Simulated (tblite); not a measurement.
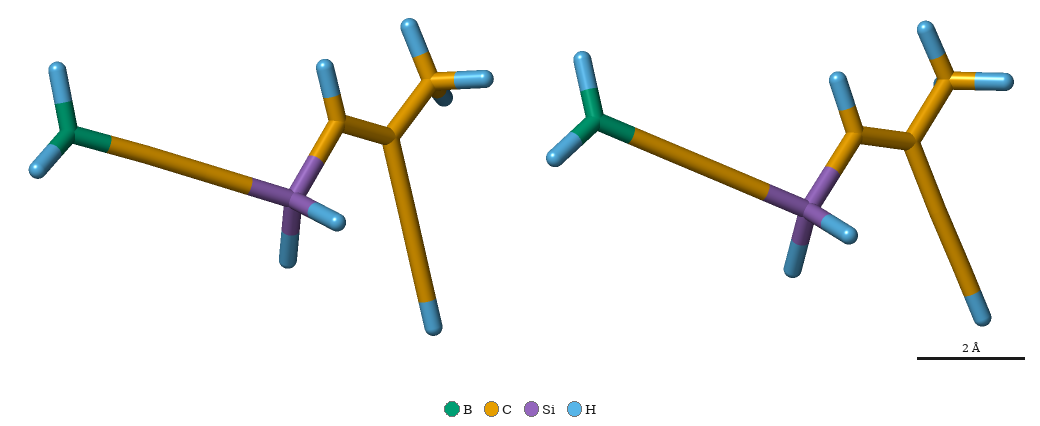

Two geometries of C$_{7}$H$_{9}$BSi, drawn at one scale. One is the start of a relaxation, the other its converged end. A stick model, seen at a tilt.

Method: GFN2-xTB geometry optimisation, gas phase (tblite). 

Question: Which geometry has the lower energy?

Answer: The right one is the relaxed one. The energy falls by 0.525 eV in 113 geometry steps. The largest move after the best rigid fit is that of an H atom, 0.58 Å. Largest moves by element: H 0.58 Å, C 0.41 Å, B 0.29 Å, Si 0.22 Å. Among the contacts that change: B–C 1.563 → 1.495 Å, C–H 1.127 → 1.090 Å, C–Si 1.844 → 1.880 Å, B–H 1.200 → 1.171 Å. Bond angles that change, for instance: Si–C–C 116.0° → 124.9°, H–B–H 115.1° → 120.7°, Si–C–H 122.7° → 117.8°. Among other motions, groups turn about C–C by about 20°. Cost: 3.1 s on 1 thread of Intel(R) Xeon(R) Processor @ 2.50GHz, on a shared host.
